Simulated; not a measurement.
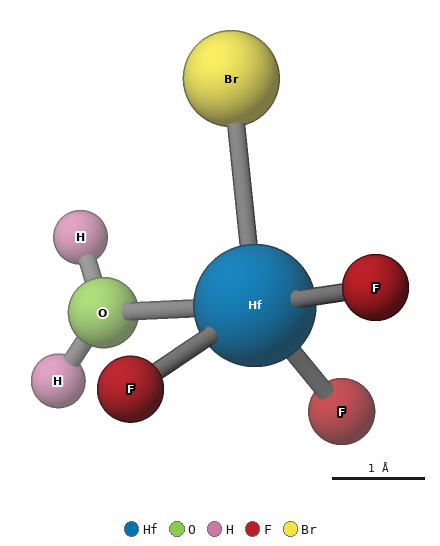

Figure 1. The structure as given in the input (ball-and-stick view, seen at a tilt). Sticks mark near contacts.

## Molecular dynamics of HfH$_{2}$BrOF$_{3}$ (part 1 of 3)

- system: HfH$_{2}$BrOF$_{3}$
- method: RKS PBE-D4/def2-SVP

It belongs to a series of runs on one base structure; here: dynamics from the highest image of the converged band.

**The program's output**
```
Engine: dft, aarch64-unknown-linux-gnu
Functional definition: PBE
  parameter kappa = 0.804
  parameter beta = 0.06672455060314922
  exchange = pbe_x(kappa = kappa, mu = beta*pi^2/3)
  correlation = pbe_c(beta = beta)
1362 factors; their error is unknown
mean field evaluation 1: about -81547.9325 eV, gradient 7.6e1 eV
mean field evaluation 2: about -81479.6014 eV, gradient 2.2e2 eV
mean field evaluation 4: about -81556.7756 eV, gradient 1.5e1 eV
mean field evaluation 8: about -81557.1319 eV, gradient 1.2e-1 eV
mean field evaluation 16: about -81557.0042 eV, gradient 4.2e-4 eV
mean field -81557.00419949 eV, -2997.1646230085 hartree, gradient 1.9e-5 eV, S^2 0.000000; 0 other end points of the search recorded, 0 dependent functions left out
the calculation of the forces begins
reference -81557.00427206 eV, -2997.1646256751 hartree; 42, 42 occupied and 88, 88 virtual orbitals, 1362 factors
md step     0: t =     0.00 fs  T =   100.0 K  F+E_penalty+E_count = -81557.17275756 eV  E_kin = 0.077556 eV  conserved = -81557.09520157 eV  (30 SCF iters)
these checks for a lower state are left out or cut short: starts, cluster_reference, orbital_swaps, neighbouring_geometries, increment
1362 factors; their error is unknown
mean field -81557.00163193 eV, -2997.1645286523 hartree, gradient 9.0e-6 eV, S^2 0.000000; 0 other end points of the search recorded, 0 dependent functions left out
the calculation of the forces begins
reference -81557.00170449 eV, -2997.1645313187 hartree; 42, 42 occupied and 88, 88 virtual orbitals, 1362 factors
md step     1: t =     0.50 fs  T =    96.7 K  F+E_penalty+E_count = -81557.17007638 eV  E_kin = 0.074981 eV  conserved = -81557.09509493 eV  (32 SCF iters)
[... from here on the SCF iterations and repeated set-up lines of each step are left out, up to the last step ...]
md step     2: t =     1.00 fs  T =    87.8 K  F+E_penalty+E_count = -81557.16295167 eV  E_kin = 0.068075 eV  conserved = -81557.09487697 eV  (33 SCF iters)
md step     3: t =     1.50 fs  T =    77.4 K  F+E_penalty+E_count = -81557.15469751 eV  E_kin = 0.060046 eV  conserved = -81557.09465140 eV  (33 SCF iters)
md step     4: t =     2.00 fs  T =    70.0 K  F+E_penalty+E_count = -81557.14880898 eV  E_kin = 0.054303 eV  conserved = -81557.09450605 eV  (32 SCF iters)
md step     5: t =     2.50 fs  T =    68.4 K  F+E_penalty+E_count = -81557.14756348 eV  E_kin = 0.053074 eV  conserved = -81557.09448913 eV  (32 SCF iters)
md step     6: t =     3.00 fs  T =    73.0 K  F+E_penalty+E_count = -81557.15123113 eV  E_kin = 0.056627 eV  conserved = -81557.09460382 eV  (32 SCF iters)
md step     7: t =     3.50 fs  T =    81.5 K  F+E_penalty+E_count = -81557.15801774 eV  E_kin = 0.063208 eV  conserved = -81557.09481022 eV  (32 SCF iters)
md step     8: t =     4.00 fs  T =    89.8 K  F+E_penalty+E_count = -81557.16471234 eV  E_kin = 0.069680 eV  conserved = -81557.09503261 eV  (32 SCF iters)
md step     9: t =     4.50 fs  T =    93.8 K  F+E_penalty+E_count = -81557.16790591 eV  E_kin = 0.072730 eV  conserved = -81557.09517564 eV  (32 SCF iters)
md step    10: t =     5.00 fs  T =    90.7 K  F+E_penalty+E_count = -81557.16549702 eV  E_kin = 0.070341 eV  conserved = -81557.09515611 eV  (32 SCF iters)
md step    11: t =     5.50 fs  T =    81.2 K  F+E_penalty+E_count = -81557.15794249 eV  E_kin = 0.062987 eV  conserved = -81557.09495514 eV  (32 SCF iters)
md step    12: t =     6.00 fs  T =    69.4 K  F+E_penalty+E_count = -81557.14846320 eV  E_kin = 0.053802 eV  conserved = -81557.09466079 eV  (32 SCF iters)
md step    13: t =     6.50 fs  T =    60.8 K  F+E_penalty+E_count = -81557.14162828 eV  E_kin = 0.047184 eV  conserved = -81557.09444401 eV  (33 SCF iters)
md step    14: t =     7.00 fs  T =    59.7 K  F+E_penalty+E_count = -81557.14075320 eV  E_kin = 0.046305 eV  conserved = -81557.09444811 eV  (33 SCF iters)
md step    15: t =     7.50 fs  T =    65.9 K  F+E_penalty+E_count = -81557.14576990 eV  E_kin = 0.051097 eV  conserved = -81557.09467247 eV  (33 SCF iters)
md step    16: t =     8.00 fs  T =    75.1 K  F+E_penalty+E_count = -81557.15324194 eV  E_kin = 0.058272 eV  conserved = -81557.09497028 eV  (33 SCF iters)
md step    17: t =     8.50 fs  T =    81.7 K  F+E_penalty+E_count = -81557.15855075 eV  E_kin = 0.063386 eV  conserved = -81557.09516493 eV  (32 SCF iters)
md step    18: t =     9.00 fs  T =    81.8 K  F+E_penalty+E_count = -81557.15857308 eV  E_kin = 0.063405 eV  conserved = -81557.09516780 eV  (53 SCF iters)
md step    19: t =     9.50 fs  T =    74.9 K  F+E_penalty+E_count = -81557.15310078 eV  E_kin = 0.058095 eV  conserved = -81557.09500581 eV  (32 SCF iters)
md step    20: t =    10.00 fs  T =    64.1 K  F+E_penalty+E_count = -81557.14451119 eV  E_kin = 0.049736 eV  conserved = -81557.09477509 eV  (32 SCF iters)
md step    21: t =    10.50 fs  T =    53.8 K  F+E_penalty+E_count = -81557.13632403 eV  E_kin = 0.041745 eV  conserved = -81557.09457917 eV  (32 SCF iters)
md step    22: t =    11.00 fs  T =    47.8 K  F+E_penalty+E_count = -81557.13157993 eV  E_kin = 0.037091 eV  conserved = -81557.09448927 eV  (34 SCF iters)
md step    23: t =    11.50 fs  T =    47.9 K  F+E_penalty+E_count = -81557.13169454 eV  E_kin = 0.037165 eV  conserved = -81557.09452936 eV  (33 SCF iters)
md step    24: t =    12.00 fs  T =    53.3 K  F+E_penalty+E_count = -81557.13604929 eV  E_kin = 0.041369 eV  conserved = -81557.09467987 eV  (32 SCF iters)
md step    25: t =    12.50 fs  T =    61.1 K  F+E_penalty+E_count = -81557.14229488 eV  E_kin = 0.047408 eV  conserved = -81557.09488711 eV  (33 SCF iters)
md step    26: t =    13.00 fs  T =    67.2 K  F+E_penalty+E_count = -81557.14722168 eV  E_kin = 0.052148 eV  conserved = -81557.09507326 eV  (32 SCF iters)
md step    27: t =    13.50 fs  T =    68.1 K  F+E_penalty+E_count = -81557.14800685 eV  E_kin = 0.052853 eV  conserved = -81557.09515409 eV  (32 SCF iters)
md step    28: t =    14.00 fs  T =    62.5 K  F+E_penalty+E_count = -81557.14353104 eV  E_kin = 0.048460 eV  conserved = -81557.09507149 eV  (32 SCF iters)
md step    29: t =    14.50 fs  T =    52.1 K  F+E_penalty+E_count = -81557.13522602 eV  E_kin = 0.040386 eV  conserved = -81557.09484011 eV  (32 SCF iters)
md step    30: t =    15.00 fs  T =    41.5 K  F+E_penalty+E_count = -81557.12676157 eV  E_kin = 0.032189 eV  conserved = -81557.09457280 eV  (33 SCF iters)
md step    31: t =    15.50 fs  T =    35.9 K  F+E_penalty+E_count = -81557.12227117 eV  E_kin = 0.027839 eV  conserved = -81557.09443217 eV  (33 SCF iters)
md step    32: t =    16.00 fs  T =    37.9 K  F+E_penalty+E_count = -81557.12389919 eV  E_kin = 0.029383 eV  conserved = -81557.09451577 eV  (33 SCF iters)
md step    33: t =    16.50 fs  T =    45.9 K  F+E_penalty+E_count = -81557.13036255 eV  E_kin = 0.035590 eV  conserved = -81557.09477216 eV  (33 SCF iters)
md step    34: t =    17.00 fs  T =    55.0 K  F+E_penalty+E_count = -81557.13772273 eV  E_kin = 0.042684 eV  conserved = -81557.09503904 eV  (32 SCF iters)
md step    35: t =    17.50 fs  T =    60.1 K  F+E_penalty+E_count = -81557.14181535 eV  E_kin = 0.046649 eV  conserved = -81557.09516616 eV  (32 SCF iters)
md step    36: t =    18.00 fs  T =    58.6 K  F+E_penalty+E_count = -81557.14055089 eV  E_kin = 0.045445 eV  conserved = -81557.09510620 eV  (32 SCF iters)
md step    37: t =    18.50 fs  T =    51.3 K  F+E_penalty+E_count = -81557.13470843 eV  E_kin = 0.039793 eV  conserved = -81557.09491545 eV  (32 SCF iters)
md step    38: t =    19.00 fs  T =    41.8 K  F+E_penalty+E_count = -81557.12713912 eV  E_kin = 0.032442 eV  conserved = -81557.09469727 eV  (32 SCF iters)
md step    39: t =    19.50 fs  T =    34.4 K  F+E_penalty+E_count = -81557.12118990 eV  E_kin = 0.026645 eV  conserved = -81557.09454459 eV  (32 SCF iters)
md step    40: t =    20.00 fs  T =    31.9 K  F+E_penalty+E_count = -81557.11924353 eV  E_kin = 0.024737 eV  conserved = -81557.09450702 eV  (33 SCF iters)
md step    41: t =    20.50 fs  T =    35.2 K  F+E_penalty+E_count = -81557.12190065 eV  E_kin = 0.027313 eV  conserved = -81557.09458780 eV  (33 SCF iters)
md step    42: t =    21.00 fs  T =    42.7 K  F+E_penalty+E_count = -81557.12790182 eV  E_kin = 0.033148 eV  conserved = -81557.09475387 eV  (32 SCF iters)
md step    43: t =    21.50 fs  T =    51.2 K  F+E_penalty+E_count = -81557.13465230 eV  E_kin = 0.039705 eV  conserved = -81557.09494761 eV  (32 SCF iters)
md step    44: t =    22.00 fs  T =    56.8 K  F+E_penalty+E_count = -81557.13916142 eV  E_kin = 0.044066 eV  conserved = -81557.09509547 eV  (32 SCF iters)
md step    45: t =    22.50 fs  T =    56.9 K  F+E_penalty+E_count = -81557.13921905 eV  E_kin = 0.044094 eV  conserved = -81557.09512516 eV  (32 SCF iters)
md step    46: t =    23.00 fs  T =    50.9 K  F+E_penalty+E_count = -81557.13451060 eV  E_kin = 0.039511 eV  conserved = -81557.09499913 eV  (32 SCF iters)
md step    47: t =    23.50 fs  T =    41.7 K  F+E_penalty+E_count = -81557.12712977 eV  E_kin = 0.032372 eV  conserved = -81557.09475789 eV  (32 SCF iters)
md step    48: t =    24.00 fs  T =    34.0 K  F+E_penalty+E_count = -81557.12087218 eV  E_kin = 0.026343 eV  conserved = -81557.09452962 eV  (33 SCF iters)
md step    49: t =    24.50 fs  T =    32.0 K  F+E_penalty+E_count = -81557.11925077 eV  E_kin = 0.024789 eV  conserved = -81557.09446197 eV  (33 SCF iters)
md step    50: t =    25.00 fs  T =    37.0 K  F+E_penalty+E_count = -81557.12328736 eV  E_kin = 0.028678 eV  conserved = -81557.09460891 eV  (33 SCF iters)
md step    51: t =    25.50 fs  T =    46.2 K  F+E_penalty+E_count = -81557.13073112 eV  E_kin = 0.035853 eV  conserved = -81557.09487797 eV  (53 SCF iters)
md step    52: t =    26.00 fs  T =    54.6 K  F+E_penalty+E_count = -81557.13744320 eV  E_kin = 0.042343 eV  conserved = -81557.09510055 eV  (32 SCF iters)
md step    53: t =    26.50 fs  T =    57.7 K  F+E_penalty+E_count = -81557.13992868 eV  E_kin = 0.044772 eV  conserved = -81557.09515618 eV  (32 SCF iters)
md step    54: t =    27.00 fs  T =    54.4 K  F+E_penalty+E_count = -81557.13719932 eV  E_kin = 0.042161 eV  conserved = -81557.09503825 eV  (32 SCF iters)
md step    55: t =    27.50 fs  T =    46.6 K  F+E_penalty+E_count = -81557.13094540 eV  E_kin = 0.036115 eV  conserved = -81557.09483035 eV  (32 SCF iters)
md step    56: t =    28.00 fs  T =    38.3 K  F+E_penalty+E_count = -81557.12430816 eV  E_kin = 0.029669 eV  conserved = -81557.09463917 eV  (32 SCF iters)
md step    57: t =    28.50 fs  T =    33.1 K  F+E_penalty+E_count = -81557.12023864 eV  E_kin = 0.025699 eV  conserved = -81557.09454012 eV  (33 SCF iters)
md step    58: t =    29.00 fs  T =    33.2 K  F+E_penalty+E_count = -81557.12029712 eV  E_kin = 0.025740 eV  conserved = -81557.09455668 eV  (32 SCF iters)
md step    59: t =    29.50 fs  T =    38.1 K  F+E_penalty+E_count = -81557.12424000 eV  E_kin = 0.029570 eV  conserved = -81557.09466994 eV  (32 SCF iters)
md step    60: t =    30.00 fs  T =    45.7 K  F+E_penalty+E_count = -81557.13029356 eV  E_kin = 0.035458 eV  conserved = -81557.09483606 eV  (32 SCF iters)
md step    61: t =    30.50 fs  T =    52.7 K  F+E_penalty+E_count = -81557.13585907 eV  E_kin = 0.040862 eV  conserved = -81557.09499722 eV  (32 SCF iters)
md step    62: t =    31.00 fs  T =    55.9 K  F+E_penalty+E_count = -81557.13845279 eV  E_kin = 0.043363 eV  conserved = -81557.09508970 eV  (32 SCF iters)
md step    63: t =    31.50 fs  T =    53.7 K  F+E_penalty+E_count = -81557.13672327 eV  E_kin = 0.041663 eV  conserved = -81557.09505992 eV  (33 SCF iters)
md step    64: t =    32.00 fs  T =    46.9 K  F+E_penalty+E_count = -81557.13125478 eV  E_kin = 0.036356 eV  conserved = -81557.09489865 eV  (32 SCF iters)
md step    65: t =    32.50 fs  T =    38.6 K  F+E_penalty+E_count = -81557.12463758 eV  E_kin = 0.029964 eV  conserved = -81557.09467358 eV  (32 SCF iters)
md step    66: t =    33.00 fs  T =    33.3 K  F+E_penalty+E_count = -81557.12036889 eV  E_kin = 0.025854 eV  conserved = -81557.09451505 eV  (33 SCF iters)
md step    67: t =    33.50 fs  T =    34.0 K  F+E_penalty+E_count = -81557.12086556 eV  E_kin = 0.026332 eV  conserved = -81557.09453383 eV  (33 SCF iters)
md step    68: t =    34.00 fs  T =    40.1 K  F+E_penalty+E_count = -81557.12582883 eV  E_kin = 0.031101 eV  conserved = -81557.09472748 eV  (33 SCF iters)
md step    69: t =    34.50 fs  T =    48.1 K  F+E_penalty+E_count = -81557.13230151 eV  E_kin = 0.037329 eV  conserved = -81557.09497262 eV  (32 SCF iters)
md step    70: t =    35.00 fs  T =    53.4 K  F+E_penalty+E_count = -81557.13651193 eV  E_kin = 0.041393 eV  conserved = -81557.09511892 eV  (32 SCF iters)
md step    71: t =    35.50 fs  T =    52.9 K  F+E_penalty+E_count = -81557.13614129 eV  E_kin = 0.041047 eV  conserved = -81557.09509405 eV  (33 SCF iters)
md step    72: t =    36.00 fs  T =    47.1 K  F+E_penalty+E_count = -81557.13145949 eV  E_kin = 0.036525 eV  conserved = -81557.09493453 eV  (33 SCF iters)
md step    73: t =    36.50 fs  T =    38.8 K  F+E_penalty+E_count = -81557.12483271 eV  E_kin = 0.030094 eV  conserved = -81557.09473859 eV  (33 SCF iters)
md step    74: t =    37.00 fs  T =    31.8 K  F+E_penalty+E_count = -81557.11925159 eV  E_kin = 0.024653 eV  conserved = -81557.09459876 eV  (33 SCF iters)
md step    75: t =    37.50 fs  T =    28.8 K  F+E_penalty+E_count = -81557.11689206 eV  E_kin = 0.022331 eV  conserved = -81557.09456123 eV  (33 SCF iters)
md step    76: t =    38.00 fs  T =    30.6 K  F+E_penalty+E_count = -81557.11836074 eV  E_kin = 0.023738 eV  conserved = -81557.09462249 eV  (34 SCF iters)
md step    77: t =    38.50 fs  T =    36.0 K  F+E_penalty+E_count = -81557.12270617 eV  E_kin = 0.027956 eV  conserved = -81557.09474976 eV  (33 SCF iters)
md step    78: t =    39.00 fs  T =    42.6 K  F+E_penalty+E_count = -81557.12792463 eV  E_kin = 0.033026 eV  conserved = -81557.09489860 eV  (32 SCF iters)
md step    79: t =    39.50 fs  T =    47.3 K  F+E_penalty+E_count = -81557.13168904 eV  E_kin = 0.036671 eV  conserved = -81557.09501845 eV  (32 SCF iters)
md step    80: t =    40.00 fs  T =    47.9 K  F+E_penalty+E_count = -81557.13217473 eV  E_kin = 0.037117 eV  conserved = -81557.09505779 eV  (32 SCF iters)
md step    81: t =    40.50 fs  T =    43.7 K  F+E_penalty+E_count = -81557.12887201 eV  E_kin = 0.033891 eV  conserved = -81557.09498127 eV  (33 SCF iters)
md step    82: t =    41.00 fs  T =    36.5 K  F+E_penalty+E_count = -81557.12308886 eV  E_kin = 0.028286 eV  conserved = -81557.09480317 eV  (33 SCF iters)
md step    83: t =    41.50 fs  T =    29.7 K  F+E_penalty+E_count = -81557.11765666 eV  E_kin = 0.023048 eV  conserved = -81557.09460829 eV  (33 SCF iters)
md step    84: t =    42.00 fs  T =    27.2 K  F+E_penalty+E_count = -81557.11558663 eV  E_kin = 0.021067 eV  conserved = -81557.09451922 eV  (53 SCF iters)
md step    85: t =    42.50 fs  T =    30.5 K  F+E_penalty+E_count = -81557.11822581 eV  E_kin = 0.023618 eV  conserved = -81557.09460806 eV  (33 SCF iters)
md step    86: t =    43.00 fs  T =    37.9 K  F+E_penalty+E_count = -81557.12420743 eV  E_kin = 0.029379 eV  conserved = -81557.09482793 eV  (33 SCF iters)
md step    87: t =    43.50 fs  T =    45.3 K  F+E_penalty+E_count = -81557.13016995 eV  E_kin = 0.035130 eV  conserved = -81557.09503991 eV  (33 SCF iters)
md step    88: t =    44.00 fs  T =    48.6 K  F+E_penalty+E_count = -81557.13283774 eV  E_kin = 0.037721 eV  conserved = -81557.09511689 eV  (34 SCF iters)
md step    89: t =    44.50 fs  T =    46.3 K  F+E_penalty+E_count = -81557.13094747 eV  E_kin = 0.035919 eV  conserved = -81557.09502863 eV  (32 SCF iters)
md step    90: t =    45.00 fs  T =    39.9 K  F+E_penalty+E_count = -81557.12575222 eV  E_kin = 0.030909 eV  conserved = -81557.09484368 eV  (33 SCF iters)
md step    91: t =    45.50 fs  T =    32.7 K  F+E_penalty+E_count = -81557.12002699 eV  E_kin = 0.025359 eV  conserved = -81557.09466834 eV  (34 SCF iters)
md step    92: t =    46.00 fs  T =    28.2 K  F+E_penalty+E_count = -81557.11646136 eV  E_kin = 0.021882 eV  conserved = -81557.09457962 eV  (33 SCF iters)
md step    93: t =    46.50 fs  T =    28.2 K  F+E_penalty+E_count = -81557.11644584 eV  E_kin = 0.021848 eV  conserved = -81557.09459764 eV  (33 SCF iters)
md step    94: t =    47.00 fs  T =    32.3 K  F+E_penalty+E_count = -81557.11971632 eV  E_kin = 0.025020 eV  conserved = -81557.09469651 eV  (33 SCF iters)
md step    95: t =    47.50 fs  T =    38.5 K  F+E_penalty+E_count = -81557.12472147 eV  E_kin = 0.029889 eV  conserved = -81557.09483210 eV  (33 SCF iters)
md step    96: t =    48.00 fs  T =    44.3 K  F+E_penalty+E_count = -81557.12932253 eV  E_kin = 0.034365 eV  conserved = -81557.09495783 eV  (33 SCF iters)
md step    97: t =    48.50 fs  T =    47.1 K  F+E_penalty+E_count = -81557.13155743 eV  E_kin = 0.036528 eV  conserved = -81557.09502907 eV  (33 SCF iters)
md step    98: t =    49.00 fs  T =    45.6 K  F+E_penalty+E_count = -81557.13037174 eV  E_kin = 0.035364 eV  conserved = -81557.09500768 eV  (33 SCF iters)
md step    99: t =    49.50 fs  T =    40.4 K  F+E_penalty+E_count = -81557.12619957 eV  E_kin = 0.031317 eV  conserved = -81557.09488298 eV  (33 SCF iters)
md step   100: t =    50.00 fs  T =    34.0 K  F+E_penalty+E_count = -81557.12107016 eV  E_kin = 0.026371 eV  conserved = -81557.09469955 eV  (33 SCF iters)
md step   101: t =    50.50 fs  T =    30.0 K  F+E_penalty+E_count = -81557.11785838 eV  E_kin = 0.023301 eV  conserved = -81557.09455771 eV  (33 SCF iters)
md step   102: t =    51.00 fs  T =    31.2 K  F+E_penalty+E_count = -81557.11873688 eV  E_kin = 0.024179 eV  conserved = -81557.09455781 eV  (33 SCF iters)
md step   103: t =    51.50 fs  T =    37.4 K  F+E_penalty+E_count = -81557.12368725 eV  E_kin = 0.028969 eV  conserved = -81557.09471787 eV  (33 SCF iters)
md step   104: t =    52.00 fs  T =    45.5 K  F+E_penalty+E_count = -81557.13026352 eV  E_kin = 0.035319 eV  conserved = -81557.09494407 eV  (32 SCF iters)
md step   105: t =    52.50 fs  T =    51.5 K  F+E_penalty+E_count = -81557.13500991 eV  E_kin = 0.039915 eV  conserved = -81557.09509457 eV  (32 SCF iters)
md step   106: t =    53.00 fs  T =    52.2 K  F+E_penalty+E_count = -81557.13558842 eV  E_kin = 0.040506 eV  conserved = -81557.09508288 eV  (32 SCF iters)
md step   107: t =    53.50 fs  T =    47.9 K  F+E_penalty+E_count = -81557.13210191 eV  E_kin = 0.037172 eV  conserved = -81557.09493023 eV  (33 SCF iters)
md step   108: t =    54.00 fs  T =    41.4 K  F+E_penalty+E_count = -81557.12681174 eV  E_kin = 0.032075 eV  conserved = -81557.09473656 eV  (32 SCF iters)
md step   109: t =    54.50 fs  T =    36.2 K  F+E_penalty+E_count = -81557.12265523 eV  E_kin = 0.028050 eV  conserved = -81557.09460563 eV  (33 SCF iters)
md step   110: t =    55.00 fs  T =    34.9 K  F+E_penalty+E_count = -81557.12165878 eV  E_kin = 0.027072 eV  conserved = -81557.09458653 eV  (33 SCF iters)
md step   111: t =    55.50 fs  T =    38.0 K  F+E_penalty+E_count = -81557.12414106 eV  E_kin = 0.029476 eV  conserved = -81557.09466554 eV  (34 SCF iters)
md step   112: t =    56.00 fs  T =    44.0 K  F+E_penalty+E_count = -81557.12888153 eV  E_kin = 0.034088 eV  conserved = -81557.09479394 eV  (32 SCF iters)
md step   113: t =    56.50 fs  T =    50.2 K  F+E_penalty+E_count = -81557.13385803 eV  E_kin = 0.038938 eV  conserved = -81557.09492017 eV  (32 SCF iters)
```

The PBE-D4/def2-SVP dynamics run behind this (8 atoms in its input) needed 5.7 min (wall time) on 4 threads of Arm Neoverse V1, with a peak memory of 0.2 GiB. Launch command: `dft run input.yaml --threads 4 --pin off --max-ram 5120MiB --backend cpu --events-out ev --progress --plain --runs-dir out`. The host was shared with other jobs. The program was a development build.
